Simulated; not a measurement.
Run report: GeSiNH6ClOF2, geometry relaxation (part 1 of 2)

- system: GeSiNH6ClOF2
- method: RKS PBE/def2-SVP

The input holds or restrains some coordinates. It belongs to a series of runs on one base structure; here: pulled along the bonds that form and break, towards end A. Figures and captions count atoms from 1; the log counts them from 0 in places.

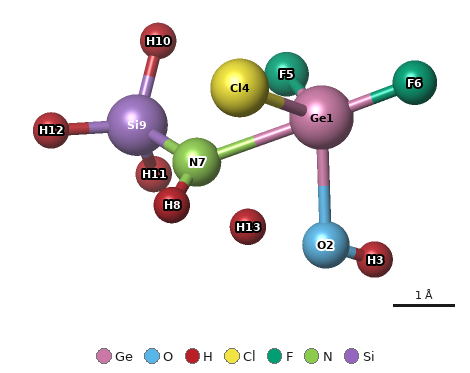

**Figure 1.** The structure as given in the input (ball-and-stick view, seen at a tilt; atoms are numbered from 1 in the order of the input). Sticks mark near contacts.

Key numbers

| quantity | value |
| --- | --- |
| outcome | converged under the restraints of the input |
| total energy | −85943.6459 eV |
| mean-field energy | −85943.6459 eV |
| largest force (length of the vector) at the end, held atoms and coordinates included | 0.712 eV/Å |
| hardware | 4 threads of Arm Neoverse V2, 24 GiB of memory available, shared host |
| wall time | 51 s (CPU time 3.1 min) |
| peak memory | 0.24 GiB |

Input file
```yaml
crystal:
  periodic: [false, false, false]
  atoms:
    - { symbol: Ge, position_ang: [0.0, 0.0, 0.0] }
    - { symbol: O, position_ang: [0.0, 0.0, 2.12] }
    - { symbol: H, position_ang: [-0.9095, -0.2814, 2.4571] }
    - { symbol: Cl, position_ang: [2.0935, 0.0, -0.7393] }
    - { symbol: F, position_ang: [-0.7913, 1.3709, -0.5594] }
    - { symbol: F, position_ang: [-0.7913, -1.3709, -0.5594] }
    - { symbol: "N", position_ang: [1.159, 1.7479, 0.6969] }
    - { symbol: H, position_ang: [2.0156, 1.6075, 1.3053] }
    - { symbol: Si, position_ang: [0.6428, 3.4285, 0.2261] }
    - { symbol: H, position_ang: [0.0517, 3.4008, -1.1086] }
    - { symbol: H, position_ang: [-0.3425, 3.9219, 1.1839] }
    - { symbol: H, position_ang: [1.8045, 4.3128, 0.2249] }
    - { symbol: H, position_ang: [0.7105, 1.0715, 1.7912] }
basis:
  gaussian: { orbitals: def2-SVP }
hamiltonian:
  xc: pbe
relax:
  f_tol: 0.15
  max_steps: 25
  restrain:
    - { distance: [0, 6], at: 3.11, k: 30.0 }
    - { distance: [12, 1], at: 2.21, k: 30.0 }
    - { distance: [0, 1], at: 1.77, k: 30.0 }
    - { distance: [12, 6], at: 1.06, k: 30.0 }
output:
  orbitals: {}
```

Run as:
```bash
dft run input.yaml --threads 4 --pin off --max-ram 5120MiB --backend cpu --events-out ev --progress --plain --runs-dir out
```

Output
```
The last accepted step is kept in [file] (removed where the run ends without a failure and the disk answers)
Engine: dft, aarch64-unknown-linux-gnu
Functional definition: PBE
  parameter kappa = 0.804
  parameter beta = 0.06672455060314922
  exchange = pbe_x(kappa = kappa, mu = beta*pi^2/3)
  correlation = pbe_c(beta = beta)
1701 factors; their error is unknown
mean field evaluation 1: about -85925.9776 eV, gradient 8.7e1 eV
mean field evaluation 2: about -85845.4793 eV, gradient 1.9e2 eV
mean field evaluation 4: about -85939.3676 eV, gradient 2.2e1 eV
mean field evaluation 8: about -85940.1292 eV, gradient 3.4e-1 eV
mean field evaluation 16: about -85940.0163 eV, gradient 1.0e-3 eV
mean field -85940.01631467 eV, -3158.2373473289 hartree, gradient 5.7e-5 eV, S^2 0.000000; 0 other end points of the search recorded, 0 dependent functions left out
the calculation of the forces begins
reference -85940.01635502 eV, -3158.2373488117 hartree; 51, 51 occupied and 103, 103 virtual orbitals, 1701 factors
relax step   1: F+E_penalty+E_count = -85940.01631467 eV  Δ(F+E_penalty+E_count) = +0.000e0 eV  max|allowed force component| = 5.119e0 eV/Å  E_restraint = 27.05355634 eV  max|allowed force component, restraints' pulls added| = 2.794e1 eV/Å  Δτ_max = 0.0000 Å  (32 SCF iters, accepted)
  distance Ge 0 - N 6 = 2.2100 Å
  distance H 12 - O 1 = 1.3270 Å
  distance Ge 0 - O 1 = 2.1200 Å
  distance H 12 - N 6 = 1.3624 Å
these checks for a lower state are left out or cut short: starts, cluster_reference, orbital_swaps, neighbouring_geometries, increment
1701 factors; their error is unknown
mean field -85941.06786542 eV, -3158.2759911060 hartree, gradient 1.6e-5 eV, S^2 0.000000; 0 other end points of the search recorded, 0 dependent functions left out
[... from here on the field's lines of each further geometry are left out, up to the last ...]
relax step   2: F+E_penalty+E_count = -85941.06786542 eV  Δ(F+E_penalty+E_count) = -1.052e0 eV  max|allowed force component| = 4.427e0 eV/Å  E_restraint = 11.96311137 eV  max|allowed force component, restraints' pulls added| = 1.895e1 eV/Å  Δτ_max = 0.1929 Å  (39 SCF iters, accepted)
relax step   3: F+E_penalty+E_count = -85941.61480003 eV  Δ(F+E_penalty+E_count) = -5.469e-1 eV  max|allowed force component| = 4.848e0 eV/Å  E_restraint = 3.53969486 eV  max|allowed force component, restraints' pulls added| = 8.124e0 eV/Å  Δτ_max = 0.1946 Å  (39 SCF iters, accepted)
relax step   4: F+E_penalty+E_count = -85942.37958893 eV  Δ(F+E_penalty+E_count) = -7.648e-1 eV  max|allowed force component| = 3.706e0 eV/Å  E_restraint = 0.35902632 eV  max|allowed force component, restraints' pulls added| = 2.870e0 eV/Å  Δτ_max = 0.1948 Å  (36 SCF iters, accepted)
relax step   5: F+E_penalty+E_count = -85943.18992868 eV  Δ(F+E_penalty+E_count) = -8.103e-1 eV  max|allowed force component| = 1.811e0 eV/Å  E_restraint = 0.01113657 eV  max|allowed force component, restraints' pulls added| = 1.590e0 eV/Å  Δτ_max = 0.1998 Å  (37 SCF iters, accepted)
relax step   6: F+E_penalty+E_count = -85943.44289464 eV  Δ(F+E_penalty+E_count) = -2.530e-1 eV  max|allowed force component| = 1.046e0 eV/Å  E_restraint = 0.00506752 eV  max|allowed force component, restraints' pulls added| = 9.407e-1 eV/Å  Δτ_max = 0.1996 Å  (35 SCF iters, accepted)
relax step   7: F+E_penalty+E_count = -85943.45525801 eV  Δ(F+E_penalty+E_count) = -1.236e-2 eV  max|allowed force component| = 1.273e0 eV/Å  E_restraint = 0.02986094 eV  max|allowed force component, restraints' pulls added| = 1.485e0 eV/Å  Δτ_max = 0.1948 Å  (36 SCF iters, rejected (line search))
relax step   8: F+E_penalty+E_count = -85943.51075217 eV  Δ(F+E_penalty+E_count) = -6.786e-2 eV  max|allowed force component| = 6.793e-1 eV/Å  E_restraint = 0.00619429 eV  max|allowed force component, restraints' pulls added| = 5.502e-1 eV/Å  Δτ_max = 0.0972 Å  (29 SCF iters, accepted)
relax step   9: F+E_penalty+E_count = -85943.54794577 eV  Δ(F+E_penalty+E_count) = -3.719e-2 eV  max|allowed force component| = 5.606e-1 eV/Å  E_restraint = 0.00747493 eV  max|allowed force component, restraints' pulls added| = 2.971e-1 eV/Å  Δτ_max = 0.0955 Å  (30 SCF iters, accepted)
relax step  10: F+E_penalty+E_count = -85943.58134243 eV  Δ(F+E_penalty+E_count) = -3.340e-2 eV  max|allowed force component| = 5.219e-1 eV/Å  E_restraint = 0.00753897 eV  max|allowed force component, restraints' pulls added| = 2.302e-1 eV/Å  Δτ_max = 0.1500 Å  (30 SCF iters, accepted)
relax step  11: F+E_penalty+E_count = -85943.54241108 eV  Δ(F+E_penalty+E_count) = +3.893e-2 eV  max|allowed force component| = 1.716e0 eV/Å  E_restraint = 0.00544370 eV  max|allowed force component, restraints' pulls added| = 1.653e0 eV/Å  Δτ_max = 0.1939 Å  (34 SCF iters, rejected (line search))
relax step  12: F+E_penalty+E_count = -85943.60533600 eV  Δ(F+E_penalty+E_count) = -2.399e-2 eV  max|allowed force component| = 5.301e-1 eV/Å  E_restraint = 0.00795070 eV  max|allowed force component, restraints' pulls added| = 1.515e-1 eV/Å  Δτ_max = 0.0969 Å  (30 SCF iters, accepted)
relax step  13: F+E_penalty+E_count = -85943.61566374 eV  Δ(F+E_penalty+E_count) = -1.033e-2 eV  max|allowed force component| = 6.050e-1 eV/Å  E_restraint = 0.00789941 eV  max|allowed force component, restraints' pulls added| = 5.503e-1 eV/Å  Δτ_max = 0.0967 Å  (31 SCF iters, accepted)
relax step  14: F+E_penalty+E_count = -85943.63669360 eV  Δ(F+E_penalty+E_count) = -2.103e-2 eV  max|allowed force component| = 5.336e-1 eV/Å  E_restraint = 0.00823735 eV  max|allowed force component, restraints' pulls added| = 7.121e-2 eV/Å  Δτ_max = 0.1500 Å  (29 SCF iters, accepted)
relax step  15: F+E_penalty+E_count = -85943.63774965 eV  Δ(F+E_penalty+E_count) = -1.056e-3 eV  max|allowed force component| = 5.305e-1 eV/Å  E_restraint = 0.00800530 eV  max|allowed force component, restraints' pulls added| = 2.213e-1 eV/Å  Δτ_max = 0.1952 Å  (29 SCF iters, accepted)
relax step  16: F+E_penalty+E_count = -85943.64095373 eV  Δ(F+E_penalty+E_count) = -3.204e-3 eV  max|allowed force component| = 6.227e-1 eV/Å  E_restraint = 0.00677541 eV  max|allowed force component, restraints' pulls added| = 1.816e-1 eV/Å  Δτ_max = 0.0754 Å  (28 SCF iters, accepted)
the calculation of the forces begins
reference -85943.64590095 eV, -3158.3707321643 hartree; 51, 51 occupied and 103, 103 virtual orbitals, 1701 factors
relax step  17: F+E_penalty+E_count = -85943.64585743 eV  Δ(F+E_penalty+E_count) = -4.904e-3 eV  max|allowed force component| = 5.546e-1 eV/Å  E_restraint = 0.00683860 eV  max|allowed force component, restraints' pulls added| = 9.676e-2 eV/Å  Δτ_max = 0.0976 Å  (29 SCF iters, accepted)
  distance Ge 0 - N 6 = 3.0993 Å
  distance H 12 - O 1 = 2.2131 Å
  distance Ge 0 - O 1 = 1.7732 Å
  distance H 12 - N 6 = 1.0420 Å
1701 factors; their error is unknown
mean field evaluation 160: about -85943.6459 eV, gradient 1.2e-4 eV
```

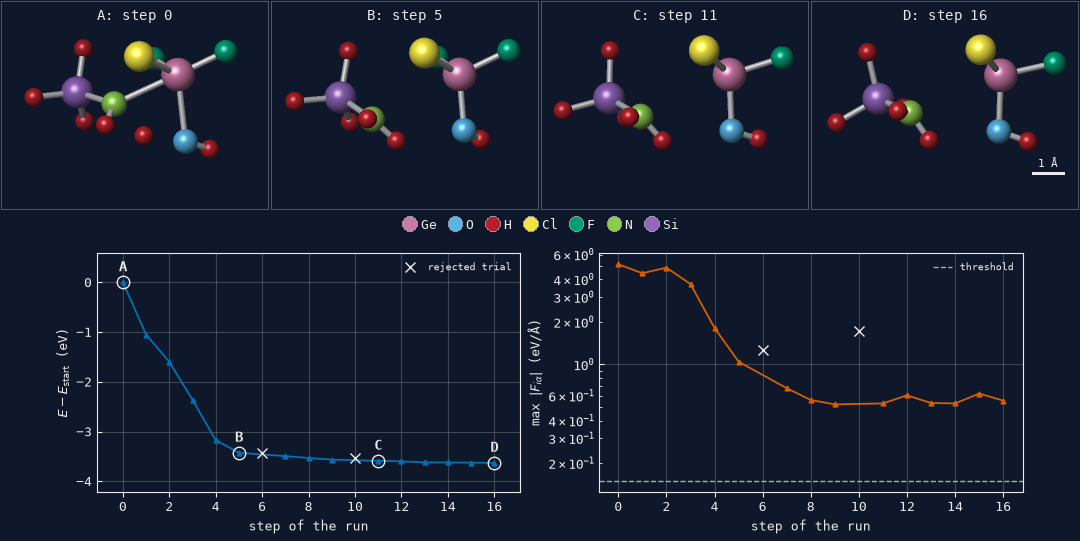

**Figure 2.** Frames of the restrained relaxation (ball-and-stick view, seen at a tilt) above the curves, on which the letters mark them (the first geometry is step 0 here and step 1 in the log).

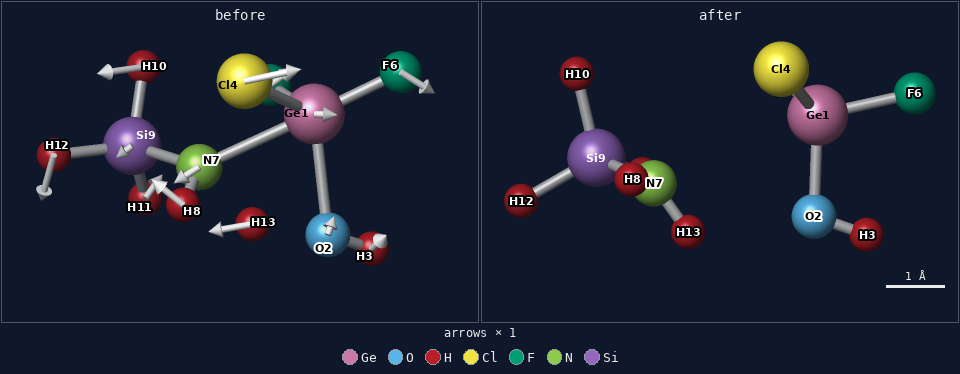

**Figure 3.** Before (left) and after (right) the restrained relaxation, at one scale (ball-and-stick view, seen at a tilt). The white arrows give the displacements, at true length. Over 16 geometry steps the energy falls by 3.630 eV. The largest force component goes from 5.1 to 0.55 eV/Å. The line search rejected the trial steps at points 6, 10 (counted from 0) and went back. The atom that moves furthest after the best rigid fit is H12 (1.06 Å). Largest moves by element: H 1.06 Å, Cl 1.02 Å, F 0.74 Å, N 0.53 Å, Ge 0.41 Å, Si 0.35 Å. Distances before and after: Ge1–N7 2.210 → 3.099 Å, Ge1–O2 2.120 → 1.773 Å, N7–H13 1.362 → 1.042 Å, Ge1–Cl4 2.220 → 2.137 Å. New bonds form: N7–H13 (1.36 → 1.04 Å). Bonds break: Ge1–N7 (2.21 → 3.10 Å). Among the angles that change: O2–Ge1–Cl4 109.5° → 115.6°, F5–Ge1–F6 109.5° → 103.9°, O2–Ge1–F6 109.5° → 104.0°. (Atoms are counted from 1 in the order of the input.)

```
mean field -85943.64585743 eV, -3158.3707305653 hartree, gradient 2.1e-5 eV, S^2 0.000000; 1 other end points of the search recorded, 0 dependent functions left out
the calculation of the forces begins
reference -85943.64590095 eV, -3158.3707321643 hartree; 51, 51 occupied and 103, 103 virtual orbitals, 1701 factors
Total energy: -85943.64590095 eV, -3158.3707321643 hartree
Atom 0 at    -0.200555    -0.352289     0.065597 Å, force     0.133368     0.340568     0.003048 eV/Å
Atom 1 at    -0.144586    -0.075664     1.816176 Å, force    -0.067614    -0.094135     0.116556 eV/Å
Atom 2 at    -0.713899    -0.749292     2.243469 Å, force     0.008331     0.012572    -0.012149 eV/Å
Atom 3 at     1.648258    -0.929246    -0.836969 Å, force     0.003330     0.000374    -0.007336 eV/Å
Atom 4 at    -0.964673     0.939707    -0.811339 Å, force     0.015063    -0.047336     0.013075 eV/Å
Atom 5 at    -1.305095    -1.692890    -0.114636 Å, force     0.015827     0.006011     0.000541 eV/Å
Atom 6 at     1.401324     2.156731     0.928591 Å, force    -0.342341    -0.456925     0.424717 eV/Å
Atom 7 at     2.396378     1.949552     0.799526 Å, force    -0.017214     0.014129    -0.004539 eV/Å
Atom 8 at     0.764521     3.710754     0.399033 Å, force    -0.004590    -0.039801     0.005119 eV/Å
Atom 9 at     0.919624     3.816055    -1.094774 Å, force    -0.010532    -0.005931     0.050708 eV/Å
Atom 10 at    -0.684170     3.746406     0.801079 Å, force     0.057299    -0.000209    -0.029663 eV/Å
Atom 11 at     1.452414     4.917768     1.003176 Å, force    -0.025358    -0.028402    -0.005511 eV/Å
Atom 12 at     1.073459     1.771906     1.839769 Å, force     0.234430     0.299083    -0.554567 eV/Å
Dipole moment:     0.246231    -0.092346     0.478660 e Å
```

Trajectory as extended XYZ (Å, eV, eV/Å), 17 frames, from step=1 to step=17
```
13
Properties=species:S:1:pos:R:3:forces:R:3 step=1 energy=-85940.01632
Ge    0.0000    0.0000    0.0000    5.1185   1.7813   3.1364
O     0.0000    0.0000    2.1200   -1.3152  -1.5793  -2.0714
H    -0.9095   -0.2814    2.4571    1.1307   0.6349  -0.1071
Cl    2.0935    0.0000   -0.7393    0.1342  -2.8222  -1.6677
F    -0.7913    1.3709   -0.5594   -2.9510   0.7542  -1.4246
F    -0.7913   -1.3709   -0.5594   -1.1481  -1.4893  -0.3479
N     1.1590    1.7479    0.6969   -0.4866   0.3334   4.8946
H     2.0156    1.6075    1.3053    0.1000   0.6585  -1.5757
Si    0.6428    3.4285    0.2261    0.3866  -1.4696   0.8385
H     0.0517    3.4008   -1.1086   -0.0925   0.1496  -0.6649
H    -0.3425    3.9219    1.1839   -0.6561   0.5082   0.4726
H     1.8045    4.3128    0.2249    0.7154   0.4909   0.0715
H     0.7105    1.0715    1.7912   -0.9359   2.0494  -1.5542
13
Properties=species:S:1:pos:R:3:forces:R:3 step=2 energy=-85941.06787
Ge   -0.0493   -0.0951    0.0367    4.4267   3.4576   3.1679
O    -0.0681   -0.1265    2.0405    0.2794  -0.4157  -2.4558
H    -0.9289   -0.2893    2.4660   -0.3410  -0.1060  -0.1416
Cl    2.0818   -0.0370   -0.7541   -0.9330  -1.8988  -0.6077
F    -0.8078    1.3427   -0.5607   -1.4796  -0.4169  -0.4753
F    -0.8220   -1.4171   -0.5738   -1.6342  -2.4179  -0.9872
N     1.2304    1.8815    0.8163   -2.3618  -1.9640   3.7015
H     2.0594    1.6239    1.3143    2.3881   0.8140  -0.6901
Si    0.6437    3.4435    0.2332    0.4266  -0.6514   0.7012
H     0.0523    3.4014   -1.1139    0.0032   0.0333  -0.4481
H    -0.3510    3.9297    1.1897   -0.6352   0.4655   0.3713
H     1.8130    4.3209    0.2258    0.5918   0.6125  -0.0263
H     0.7895    1.2310    1.7188   -0.7310   2.4878  -2.1098
13
Properties=species:S:1:pos:R:3:forces:R:3 step=3 energy=-85941.61480
Ge   -0.0978   -0.1902    0.0748    3.9992   4.8476   2.4949
O    -0.1217   -0.2537    1.9593    0.7909  -0.1443  -1.9246
H    -0.9490   -0.2980    2.4603   -0.6389  -0.1122  -0.2590
Cl    2.0554   -0.0577   -0.7520   -1.4701  -1.4657   0.0212
F    -0.8134    1.3188   -0.5553   -0.6603  -1.3693   0.1869
F    -0.8545   -1.4663   -0.5976   -1.9878  -3.0669  -1.5228
N     1.2831    1.9915    0.9192   -1.6842  -1.5270   1.9957
H     2.1194    1.6395    1.3085    3.0417   0.6533  -0.7734
Si    0.6492    3.4485    0.2406    0.3981   0.0737   0.3440
H     0.0540    3.3999   -1.1178    0.0690  -0.0272  -0.2749
H    -0.3593    3.9361    1.1933   -0.5574   0.3786   0.2553
H     1.8206    4.3312    0.2236    0.4470   0.6864  -0.1224
H     0.8570    1.4098    1.6820   -1.7472   1.0730  -0.4209
```
